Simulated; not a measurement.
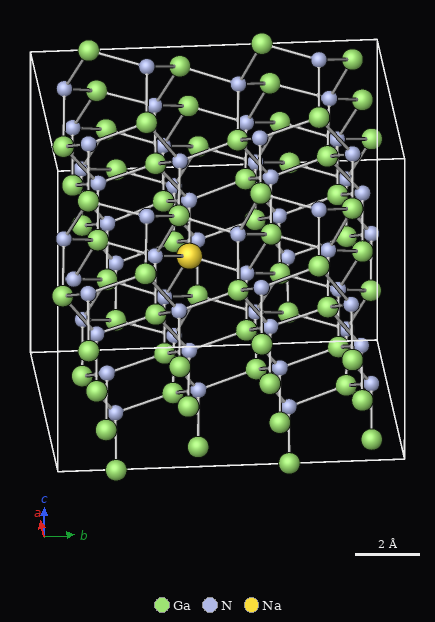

**Figure 1.** The structure as given in the input (ball-and-stick view of the cell of the calculation, seen at an oblique angle). An atom can appear more than once, as a periodic image.

## Geometry relaxation of Ga46NaN48 (charge −1) (part 1 of 2)

System: Ga46NaN48 (defect cell, 95 atoms in the cell, total charge −1).
Method: DFT, PBEsol, PAW, plane waves.

The program's output
```
Pseudopotentials: kind: paw
Functional definition: PBEsol
  exchange = pbesol_x
  correlation = pbesol_c
Crystal: 95 atoms, lattice volume = 1091.808 Å³
Basis set: ecut = 420 eV, 21341 PW (Γ), exchange–correlation on 128×150×144 points (8 copies of the dense FFT grid, shifted against one another)
Bands: 519, of which v1, the nominal top of the filled ones, is band 424 counted from 1 (423 counted from 0)
Symmetry: 1 space group operations
k-points: 1
Non-local potential: Ga, projectors of the file, l = 0: 2, l = 1: 2, l = 2: 3, l = 3: 1
Non-local potential: N, projectors of the file, l = 0: 2, l = 1: 2, l = 2: 1
Non-local potential: Na, projectors of the file, l = 0: 3, l = 1: 2, l = 2: 1
PAW form: soft (Blöchl's): semilocal exchange-correlation on the pseudo side does not see the compensation charge
PAW frozen core: Ga, regenerated for the run's functional, and the local potential with it (the file was generated under x = pbe(κ = 0.804, μ = 0.2195149727645171), c = pbe(β = 0.06672455060314922))
PAW frozen core: N, regenerated for the run's functional, and the local potential with it (the file was generated under x = pbe(κ = 0.804, μ = 0.2195149727645171), c = pbe(β = 0.06672455060314922))
PAW frozen core: Na, regenerated for the run's functional, and the local potential with it (the file was generated under x = pbe(κ = 0.804, μ = 0.2195149727645171), c = pbe(β = 0.06672455060314922))
PAW one-centre angular grid: Ga, 590 points (default); XC on 64 Gauss nodes
PAW one-centre angular grid: N, 110 points (default); XC on 64 Gauss nodes
PAW one-centre angular grid: Na, 110 points (default); XC on 64 Gauss nodes
Initial density: superposition of atomic densities (neutral atoms scaled as one to the charged cell's electrons: chi_scale 0, normalization atom), corrected by the library's trained network
Initial wavefunctions: pseudopotential atomic-orbital guess
Functional: x = pbesol(κ = 0.804, μ = 0.12345679012345678), c = pbesol(β = 0.046)
SCF iter   1: F=—  HF=-191861.206201 eV  |F-HF|=—  |Δ(HF+E_count)|=         —  Δρ=1.74e-2  dr2=3.89e0  ethr=1.77e-3  ⟨swp⟩=6.0  Hψ=2186  notcnv=0
preconditioner: auto → LDOS  [insulator: Δε(μ)=0.066 eV  Ē_g=16.286 eV  σ=0.010 eV  W_gap=0.93  n_scr=330 (ndim 8)  ℏωp=32.7 eV  f_vac=0.012  D(μ)=13.55/eV (n_scr^D=72)  ε∞_Penn≈5.0  β→1.0]
SCF iter   2: F=—  HF=-191861.370484 eV  |F-HF|=—  |Δ(HF+E_count)|=   1.64e-1  Δρ=2.19e-2  dr2=6.37e0  ethr=4.58e-4  ⟨swp⟩=2.0  Hψ=1027  notcnv=0  defer=88
preconditioner: auto → Resta (q_TF=auto, 2.616 Å⁻¹)  ε∞=4.9  [insulator: Δε(μ)=0.050 eV  Ē_g=16.510 eV  σ=0.010 eV  W_gap=0.85  n_scr=330 (ndim 8)  ℏωp=32.7 eV  f_vac=0.009  D(μ)=27.63/eV (n_scr^D=174)  ε∞_Penn≈4.9  β→0.5]
SCF iter   3: F=—  HF=-191860.621031 eV  |F-HF|=—  |Δ(HF+E_count)|=   7.49e-1  Δρ=1.38e-2  dr2=3.82e0  ethr=4.58e-4  ⟨swp⟩=2.0  Hψ=853  notcnv=0  defer=88
SCF iter   4: F=—  HF=-191860.453064 eV  |F-HF|=—  |Δ(HF+E_count)|=   1.68e-1  Δρ=6.35e-3  dr2=7.64e-1  ethr=4.51e-4  ⟨swp⟩=2.0  Hψ=432  notcnv=0  defer=88
SCF iter   5: F=—  HF=-191860.436665 eV  |F-HF|=—  |Δ(HF+E_count)|=   1.64e-2  Δρ=4.76e-3  dr2=3.88e-1  ethr=9.00e-5  ⟨swp⟩=2.0  Hψ=432  notcnv=0  defer=88
SCF iter   6: F=—  HF=-191860.432214 eV  |F-HF|=—  |Δ(HF+E_count)|=   4.45e-3  Δρ=1.72e-3  dr2=5.28e-2  ethr=4.58e-5  ⟨swp⟩=1.0  Hψ=431  notcnv=0  defer=88
SCF iter   7: F=—  HF=-191860.427698 eV  |F-HF|=—  |Δ(HF+E_count)|=   4.52e-3  Δρ=6.46e-4  dr2=5.13e-3  ethr=6.23e-6  ⟨swp⟩=1.0  Hψ=597  notcnv=0  defer=88
SCF iter   8: F=—  HF=-191860.429322 eV  |F-HF|=—  |Δ(HF+E_count)|=   1.62e-3  Δρ=5.44e-4  dr2=4.38e-3  ethr=6.05e-7  ⟨swp⟩=2.0  Hψ=805  notcnv=0  defer=88
SCF iter   9: F=—  HF=-191860.429188 eV  |F-HF|=—  |Δ(HF+E_count)|=   1.34e-4  Δρ=2.71e-4  dr2=1.30e-3  ethr=5.17e-7  ⟨swp⟩=1.0  Hψ=431  notcnv=0  defer=88
SCF iter  10: F=—  HF=-191860.429162 eV  |F-HF|=—  |Δ(HF+E_count)|=   2.62e-5  Δρ=5.07e-5  dr2=4.42e-5  ethr=1.53e-7  ⟨swp⟩=1.0  Hψ=431  notcnv=0  defer=88
SCF iter  11: F=-191860.429157 eV  HF=-191860.429160 eV  |F-HF|=3.11e-6  |Δ(HF+E_count)|=   1.52e-6  Δρ=1.69e-5  dr2=4.21e-6  ethr=2.65e-9  ⟨swp⟩=15.0  Hψ=4954  notcnv=0
SCF 1 converged in 11 iterations: F = -191860.429157 eV  dr2 = 4.21e-6
  greatest PAW one-centre occupation: 1.002 electrons in one spin orbital (limit 2), on the Na atom at site 94 (counted from 0), in its partial waves of l = 1
relax step   1: F+E_penalty+E_count = -191860.42915720 eV  Δ(F+E_penalty+E_count) = +0.000e0 eV  max|allowed force component| = 4.165e0 eV/Å  Δτ_max = 0.0000 Å  (11 SCF iters, dr2 threshold 2.25e-5 eV, accepted)
Initial density: handed on by an earlier stage of this run
Initial wavefunctions: those handed on with the density
iter 1 solved again at ethr=1.52e-4 eV; its pass at ethr=3.10e-3 eV (dr2=1.29e0 eV) is discarded
SCF iter   1: F=—  HF=-191862.773401 eV  |F-HF|=—  |Δ(HF+E_count)|=         —  Δρ=9.25e-3  dr2=1.17e0  ethr=1.52e-4  ⟨swp⟩=1.0  Hψ=1312  notcnv=0  defer=88
preconditioner: auto → LDOS  [insulator: Δε(μ)=0.051 eV  Ē_g=16.468 eV  σ=0.010 eV  W_gap=0.85  n_scr=330 (ndim 8)  ℏωp=32.7 eV  f_vac=0.011  D(μ)=27.04/eV (n_scr^D=166)  ε∞_Penn≈4.9  β→1.0]
SCF iter   2: F=—  HF=-191862.671025 eV  |F-HF|=—  |Δ(HF+E_count)|=   1.02e-1  Δρ=4.35e-3  dr2=2.14e-1  ethr=1.38e-4  ⟨swp⟩=3.0  Hψ=821  notcnv=0  defer=88
SCF iter   3: F=—  HF=-191862.661581 eV  |F-HF|=—  |Δ(HF+E_count)|=   9.44e-3  Δρ=2.23e-3  dr2=7.83e-2  ethr=2.52e-5  ⟨swp⟩=3.0  Hψ=866  notcnv=0  defer=88
SCF iter   4: F=—  HF=-191862.657818 eV  |F-HF|=—  |Δ(HF+E_count)|=   3.76e-3  Δρ=1.41e-3  dr2=3.29e-2  ethr=9.23e-6  ⟨swp⟩=2.0  Hψ=524  notcnv=0  defer=88
SCF iter   5: F=—  HF=-191862.656043 eV  |F-HF|=—  |Δ(HF+E_count)|=   1.77e-3  Δρ=8.59e-4  dr2=9.37e-3  ethr=3.87e-6  ⟨swp⟩=2.0  Hψ=810  notcnv=0  defer=88
SCF iter   6: F=—  HF=-191862.655306 eV  |F-HF|=—  |Δ(HF+E_count)|=   7.38e-4  Δρ=4.21e-4  dr2=1.84e-3  ethr=1.10e-6  ⟨swp⟩=2.0  Hψ=854  notcnv=0  defer=88
relax step   2: F+E_penalty+E_count = -191862.65510027 eV  Δ(F+E_penalty+E_count) = -2.226e0 eV  max|allowed force component| = 2.247e0 eV/Å  Δτ_max = 0.1109 Å  (9 SCF iters, dr2 threshold 1.00e-4 eV, accepted)
preconditioner: auto → LDOS  [insulator: Δε(μ)=0.058 eV  Ē_g=16.489 eV  σ=0.010 eV  W_gap=0.89  n_scr=330 (ndim 8)  ℏωp=32.7 eV  f_vac=0.014  D(μ)=20.23/eV (n_scr^D=108)  ε∞_Penn≈4.9  β→1.0]
relax step   3: F+E_penalty+E_count = -191863.71336298 eV  Δ(F+E_penalty+E_count) = -1.058e0 eV  max|allowed force component| = 1.647e-1 eV/Å  Δτ_max = 0.1552 Å  (10 SCF iters, dr2 threshold 1.00e-4 eV, accepted)
preconditioner: auto → LDOS  [insulator: Δε(μ)=0.053 eV  Ē_g=16.491 eV  σ=0.010 eV  W_gap=0.87  n_scr=330 (ndim 8)  ℏωp=32.7 eV  f_vac=0.014  D(μ)=25.15/eV (n_scr^D=154)  ε∞_Penn≈4.9  β→1.0]
SCF iter   6: F=—  HF=-191863.721521 eV  |F-HF|=—  |Δ(HF+E_count)|=   1.02e-5  Δρ=5.92e-5  dr2=5.70e-5  ethr=2.06e-8  ⟨swp⟩=2.0  Hψ=803  notcnv=0  defer=88
SCF iter   7: F=—  HF=-191863.721516 eV  |F-HF|=—  |Δ(HF+E_count)|=   5.67e-6  Δρ=3.49e-5  dr2=1.76e-5  ethr=6.72e-9  ⟨swp⟩=2.0  Hψ=854  notcnv=0  defer=88
SCF iter   8: F=—  HF=-191863.721515 eV  |F-HF|=—  |Δ(HF+E_count)|=   2.48e-7  Δρ=1.92e-5  dr2=5.09e-6  ethr=2.07e-9  ⟨swp⟩=2.0  Hψ=854  notcnv=0  defer=88
SCF iter   9: F=—  HF=-191863.721515 eV  |F-HF|=—  |Δ(HF+E_count)|=   1.89e-7  Δρ=1.17e-5  dr2=2.03e-6  ethr=2.00e-10  ⟨swp⟩=16.0  Hψ=5120  notcnv=0
SCF iter  10: F=-191863.721515 eV  HF=-191863.721515 eV  |F-HF|=4.39e-7  |Δ(HF+E_count)|=   1.30e-7  Δρ=5.96e-6  dr2=5.09e-7  ethr=2.00e-10  ⟨swp⟩=10.0  Hψ=4525  notcnv=0
SCF 4 converged in 10 iterations: F = -191863.721515 eV  dr2 = 5.09e-7
  greatest PAW one-centre occupation: 1.000 electrons in one spin orbital (limit 2), on the Na atom at site 94 (counted from 0), in its partial waves of l = 0
relax step   4: F+E_penalty+E_count = -191863.72151466 eV  Δ(F+E_penalty+E_count) = -8.152e-3 eV  max|allowed force component| = 7.355e-2 eV/Å  Δτ_max = 0.0251 Å  (10 SCF iters, dr2 threshold 1.70e-6 eV, accepted)
SCF iter   1: F=—  HF=-191863.724992 eV  |F-HF|=—  |Δ(HF+E_count)|=         —  Δρ=1.08e-3  dr2=1.48e-2  ethr=4.58e-5  ⟨swp⟩=2.0  Hψ=635  notcnv=0  defer=88
preconditioner: auto → LDOS  [insulator: Δε(μ)=0.051 eV  Ē_g=16.489 eV  σ=0.010 eV  W_gap=0.85  n_scr=330 (ndim 8)  ℏωp=32.7 eV  f_vac=0.014  D(μ)=27.11/eV (n_scr^D=166)  ε∞_Penn≈4.9  β→1.0]
SCF iter   2: F=—  HF=-191863.724242 eV  |F-HF|=—  |Δ(HF+E_count)|=   7.50e-4  Δρ=7.15e-4  dr2=9.91e-3  ethr=1.74e-6  ⟨swp⟩=1.0  Hψ=597  notcnv=0  defer=88
SCF iter   3: F=—  HF=-191863.725151 eV  |F-HF|=—  |Δ(HF+E_count)|=   9.09e-4  Δρ=2.87e-4  dr2=1.72e-3  ethr=1.17e-6  ⟨swp⟩=1.0  Hψ=431  notcnv=0  defer=88
SCF iter   4: F=—  HF=-191863.726009 eV  |F-HF|=—  |Δ(HF+E_count)|=   8.58e-4  Δρ=1.02e-4  dr2=1.79e-4  ethr=2.03e-7  ⟨swp⟩=1.0  Hψ=431  notcnv=0  defer=88
SCF iter   5: F=—  HF=-191863.724061 eV  |F-HF|=—  |Δ(HF+E_count)|=   1.95e-3  Δρ=6.01e-5  dr2=5.56e-5  ethr=2.11e-8  ⟨swp⟩=2.0  Hψ=442  notcnv=0  defer=88
SCF iter   6: F=—  HF=-191863.726180 eV  |F-HF|=—  |Δ(HF+E_count)|=   2.12e-3  Δρ=3.74e-5  dr2=2.18e-5  ethr=6.55e-9  ⟨swp⟩=2.0  Hψ=855  notcnv=0  defer=88
SCF iter   7: F=—  HF=-191863.726178 eV  |F-HF|=—  |Δ(HF+E_count)|=   1.90e-6  Δρ=2.02e-5  dr2=5.99e-6  ethr=2.57e-9  ⟨swp⟩=3.0  Hψ=815  notcnv=0  defer=88
SCF iter   8: F=—  HF=-191863.726178 eV  |F-HF|=—  |Δ(HF+E_count)|=   4.93e-7  Δρ=1.23e-5  dr2=2.15e-6  ethr=7.07e-10  ⟨swp⟩=2.0  Hψ=484  notcnv=0  defer=88
SCF iter   9: F=—  HF=-191863.726177 eV  |F-HF|=—  |Δ(HF+E_count)|=   2.13e-7  Δρ=7.14e-6  dr2=6.89e-7  ethr=2.54e-10  ⟨swp⟩=2.0  Hψ=803  notcnv=0  defer=88
SCF iter  10: F=—  HF=-191863.726177 eV  |F-HF|=—  |Δ(HF+E_count)|=   8.25e-8  Δρ=4.21e-6  dr2=2.35e-7  ethr=8.12e-11  ⟨swp⟩=2.0  Hψ=803  notcnv=0  defer=88
SCF iter  11: F=-191863.726177 eV  HF=-191863.726177 eV  |F-HF|=7.85e-8  |Δ(HF+E_count)|=   2.08e-8  Δρ=2.52e-6  dr2=9.14e-8  ethr=1.18e-11  ⟨swp⟩=16.0  Hψ=4099  notcnv=0
SCF 5 converged in 11 iterations: F = -191863.726177 eV  dr2 = 9.14e-8
relax step   5: F+E_penalty+E_count = -191863.72617722 eV  Δ(F+E_penalty+E_count) = -4.663e-3 eV  max|allowed force component| = 1.014e-2 eV/Å  Δτ_max = 0.0073 Å  (11 SCF iters, accepted)
```

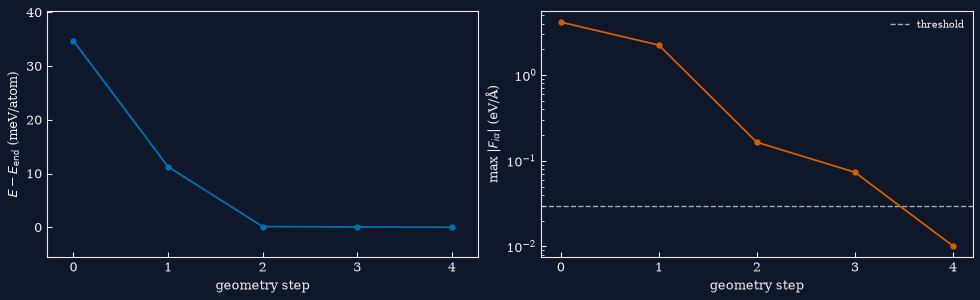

**Figure 2.** Progress of the relaxation, step by step (the first geometry is step 0 here and step 1 in the log).

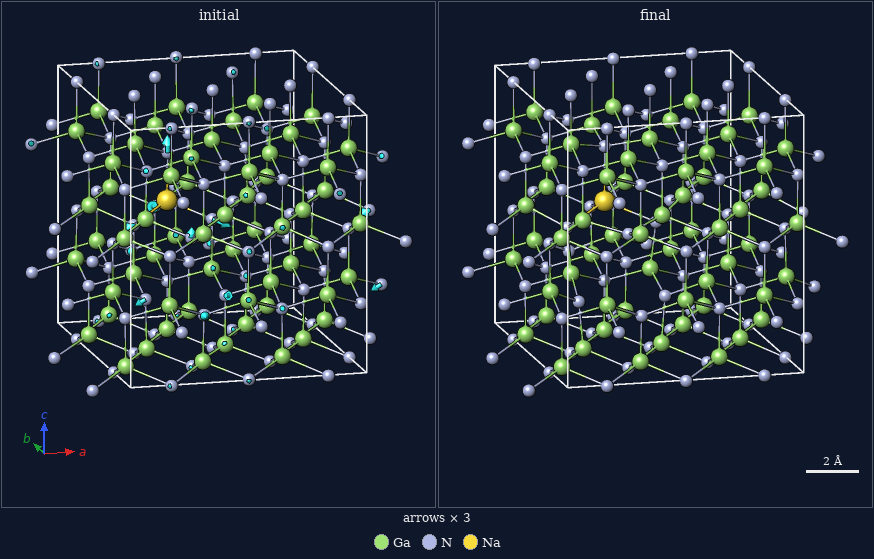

**Figure 3.** Before (left) and after (right) the relaxation, at one scale (ball-and-stick view of the cell of the calculation (origin shifted), with bonded neighbours outside it, seen slightly off an axis). The teal arrows give the displacements, magnified 3 times. The energy falls by 34.7 meV per atom in 4 geometry steps. The largest force component goes from 4.2 to 0.01 eV/Å. N85 moves most: 0.28 Å. Largest moves by element: N 0.28 Å, Ga 0.07 Å, Na 0.05 Å. The cell stays as it was. Distances before and after: N58–Na95 1.914 → 2.214 Å, N87–Na95 1.940 → 2.196 Å, N85–Na95 1.954 → 2.197 Å, N77–Na95 1.979 → 2.191 Å. Among the angles that change: N55–Ga33–N76 107.1° → 116.1°, N73–Ga39–N85 110.9° → 101.9°, Ga32–N85–Na95 111.5° → 102.8°. (Atoms are counted from 1 in the order of the input.)

```
SCF converged after 11 iterations
Free energy (F): -191863.726177 eV
Harris-Foulkes:  -191863.726177 eV  (|F-HF|=7.85e-8)
Internal energy: -191863.715420 eV  (E = F + TS)
E sigma→0 (E₀):  -191863.720799 eV
Entropy (-TS):   -0.010757 eV (-0.113 meV/atom)
Fermi energy:    9.362728 eV
--- Per-component energies (eV) ---
  E_band       = -711.624318
  E_kinetic    = 11744.231975
  E_local      = -93516.022237  (includes V_loc(G=0)·N_el)
  E_nonlocal   = 22086.018811
  E_hartree    = 42758.620578
  E_xc         = -6040.832775
  E_vxc        = -6371.401630  (∫ρ·V_xc dr)
  E_paw        = -95986.553539  (= ΣΔE_a)
  E_vpaw       = -20171.694326  (= ΣTr[D̂ρ^β])
  E_aug_tail   = 0.001727  (compensation charges beyond the density's cutoff)
  E_ewald      = -72950.280377
  E_core_change = 41.100417  (= ΣΔE_core)
  E_smearing   = -0.010757  (= −TS)
  E_closure    = 0.000000  (closes the sum)
  E_deformation_potential = -17.733512  (in the stress; not in F)
  Σ components = -191863.726177   (vs F -191863.726177, Δ=0.00e0)
--- Forces (eV/Å), atoms counted from 1 ---
  atom   1  Ga     0.00246624    -0.00099122     0.00187160
  atom   2  Ga    -0.00448658    -0.00027359     0.00154572
  atom   3  Ga    -0.00118434    -0.00284747     0.00201253
  atom   4  Ga     0.00410477     0.00067573    -0.00006140
  atom   5  Ga     0.00128432     0.00054092     0.00293078
  atom   6  Ga     0.00006240    -0.00147245    -0.00687526
  atom   7  Ga    -0.00236736    -0.00058907    -0.00115959
  atom   8  Ga     0.00160143    -0.00166350     0.00109641
  atom   9  Ga     0.00127111     0.00000586    -0.00045192
  atom  10  Ga    -0.00203625     0.00084083     0.00156301
  atom  11  Ga     0.00104597     0.00037077     0.00147395
  atom  12  Ga    -0.00222857    -0.00172980     0.00254331
  atom  13  Ga     0.00381606     0.00171811    -0.00018648
  atom  14  Ga     0.00035224     0.00271883    -0.00853785
  atom  15  Ga     0.00136233    -0.00072249    -0.00117408
  atom  16  Ga     0.00156155     0.00124378    -0.00358229
  atom  17  Ga    -0.00310346    -0.00143545    -0.00183480
  atom  18  Ga     0.00303047    -0.00156484    -0.00082565
  atom  19  Ga    -0.00001735    -0.00126405     0.00202420
  atom  20  Ga    -0.00479886    -0.00052901     0.00219343
  atom  21  Ga    -0.00004503     0.00148896     0.00274737
  atom  22  Ga    -0.00401600    -0.00091028    -0.00025640
  atom  23  Ga    -0.00069532    -0.00193023     0.00133016
  atom  24  Ga    -0.00107232     0.00156331    -0.00454587
  atom  25  Ga    -0.00111188     0.00041074     0.00166847
  atom  26  Ga     0.00170835    -0.00208584     0.00138916
  atom  27  Ga    -0.00190872     0.00072260    -0.00022561
  atom  28  Ga     0.00033632     0.00105506     0.00097357
  atom  29  Ga    -0.00309167     0.00261676     0.00030801
  atom  30  Ga     0.00054610     0.00048889    -0.00019487
  atom  31  Ga    -0.00048472    -0.00003857    -0.00310960
  atom  32  Ga    -0.00064249    -0.00276800     0.00235186
  atom  33  Ga    -0.00023956     0.00102861    -0.00149243
  atom  34  Ga     0.00234191     0.00074697     0.00161528
  atom  35  Ga     0.00262813    -0.00053426    -0.00120388
  atom  36  Ga    -0.00093388     0.00110113     0.00109696
  atom  37  Ga     0.00123602    -0.00044793     0.00014754
  atom  38  Ga    -0.00058109     0.00078107     0.00009043
  atom  39  Ga     0.00037168     0.00340539     0.00347473
  atom  40  Ga    -0.00153572     0.00100868     0.00008529
  atom  41  Ga    -0.00267977    -0.00048478    -0.00129499
  atom  42  Ga     0.00063358    -0.00151815     0.00038941
  atom  43  Ga     0.00161530     0.00130380     0.00014926
  atom  44  Ga    -0.00004137    -0.00082982     0.00272998
  atom  45  Ga    -0.00355514     0.00139775    -0.00107875
  atom  46  Ga     0.00069088    -0.00200049     0.00011678
  atom  47  N      0.00033008     0.00236612    -0.00402710
  atom  48  N      0.00014781    -0.00054837     0.00433274
  atom  49  N     -0.00111885     0.00049382     0.00113896
  atom  50  N      0.00005091     0.00334384    -0.00025367
  atom  51  N      0.00124242     0.00052833    -0.00315153
  atom  52  N     -0.00213850    -0.00110492     0.00108188
  atom  53  N      0.00152014    -0.00099156    -0.00078942
  atom  54  N      0.00097769     0.00053972     0.00116288
  atom  55  N      0.00279089     0.00062234     0.00127035
  atom  56  N     -0.00020248     0.00092435    -0.00167386
  atom  57  N      0.00066590    -0.00349227     0.00314266
  atom  58  N      0.00163037     0.00546982    -0.00190136
  atom  59  N      0.00195540     0.00138995    -0.00141888
  atom  60  N     -0.00113697     0.00143049     0.00071575
  atom  61  N     -0.00097305     0.00076269    -0.00256339
  atom  62  N     -0.00363871    -0.00098000     0.00030428
  atom  63  N     -0.00094140     0.00021197    -0.00177971
  atom  64  N     -0.00027759    -0.00170826    -0.00143404
  atom  65  N      0.00012632    -0.00094814     0.00042138
  atom  66  N      0.00245933     0.00230925     0.00004614
  atom  67  N     -0.00000450    -0.00084789     0.00346400
  atom  68  N     -0.00010289    -0.00117874    -0.00124949
  atom  69  N      0.00286425     0.00214277    -0.00218786
  atom  70  N      0.00327888    -0.00085157    -0.00010247
  atom  71  N     -0.00165002    -0.00000604    -0.00089683
  atom  72  N      0.00038090     0.00171163    -0.00059440
  atom  73  N     -0.00016657    -0.00332773    -0.00432454
  atom  74  N      0.00167587     0.00026145    -0.00008690
  atom  75  N      0.00143828     0.00090969    -0.00496256
  atom  76  N     -0.00051478     0.00066683    -0.00269747
  atom  77  N     -0.00519461     0.00084480     0.00741309
  atom  78  N     -0.00243500    -0.00070967     0.00155812
  atom  79  N     -0.00139564     0.00058992    -0.00116924
  atom  80  N     -0.00128317    -0.00216816     0.00114845
  atom  81  N      0.00064442     0.00166201    -0.00265601
  atom  82  N     -0.00052508    -0.00161843    -0.00070723
  atom  83  N      0.00150907    -0.00258277    -0.00227653
  atom  84  N      0.00147548     0.00165876    -0.00029821
  atom  85  N      0.00401918     0.00125198     0.00757935
  atom  86  N      0.00148132    -0.00019124     0.00556024
  atom  87  N     -0.00019663     0.00128521     0.00865000
  atom  88  N      0.00027918     0.00115301     0.00133949
  atom  89  N     -0.00154031    -0.00051635     0.00061699
  atom  90  N     -0.00052335    -0.00230478    -0.00161336
  atom  91  N      0.00217408    -0.00064014    -0.00097731
  atom  92  N      0.00173267    -0.00009582     0.00267627
  atom  93  N      0.00157700     0.00117420     0.00078034
  atom  94  N     -0.00031968    -0.00085797    -0.00030254
  atom  95  Na    -0.00332918    -0.00661640    -0.01014422
  max |Σ_I F_I| component: 2.86e-5 eV/Å
--- Charged-cell corrections in eV (Makov–Payne, q = -1.000 e, ε = 9.500) ---
  F (periodic)     = -191863.726177  (uncorrected; the corrections below are reported, never added to it)
  E_corr1          = +0.207719  (monopole, q²α_M/2εL)
  F Makov-Payne    = -191863.518458  (F + E_corr1; no measured alignment; for a localised charge, not one spread in a band: unchecked)
--- Band table (eV) ---
```

The PBEsol relaxation behind this (95 atoms in its input) took 12 s (wall time) on one NVIDIA H100 GPU, with 4 threads of AMD EPYC 7R13. Launch command: `dft run in.yaml --threads 4 --pin off --max-ram 42750MiB --runs-dir r --events-out ev --progress --plain --backend cuda --devices 0, --max-vram 37GiB`. The host was shared, and the program was a development build.
